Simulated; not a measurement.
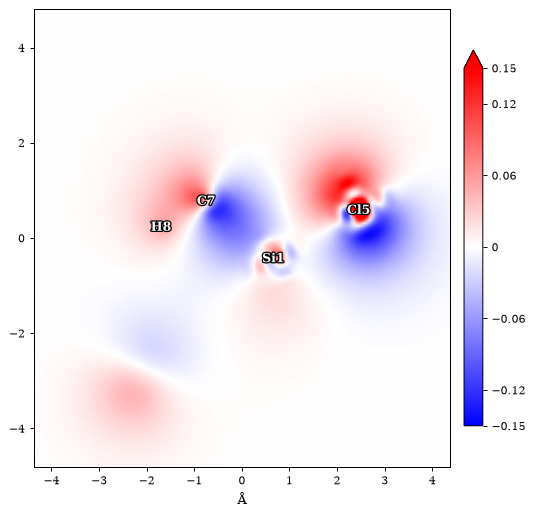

Figure. CH5ClSi···HCl. The HOMO−1 on the plane of atoms Cl5, Si1 and C7 (values in Å⁻³ᐟ²; the overall sign is arbitrary).

The product side of a reaction path; geometry: PBE0-D4/def2-TZVP.

These are results of RKS PBE0-D4/def2-TZVPP, not measurements.

```xyz
10

Si   -0.4911   -0.3780   -0.7146
Cl    1.3553   -1.5052    2.4100
H     0.7553   -1.1892   -0.7897
H    -1.5110   -1.1353    0.0480
Cl   -1.1768   -0.1867   -2.6475
H     1.5149   -1.8054    1.1741
C    -0.1623    1.2943    0.0148
H     0.2124    1.1834    1.0357
H    -1.0785    1.8876    0.0428
H     0.5818    1.8346   -0.5737
```

Question: What is the character of this orbital?

Answer: Its weight (Hirshfeld) is mainly on Cl5 (about 60 %), Si1 (about 15 %), H3 (about 15 %) and H4 (about 10 %). Its energy is −8.90 eV.

Cost: a run of the PBE0-D4/def2-TZVPP calculation behind this (10 atoms in its input) took 3.3 s of wall time on 4 threads of Arm Neoverse V1. The host was shared, and the program was a development build.
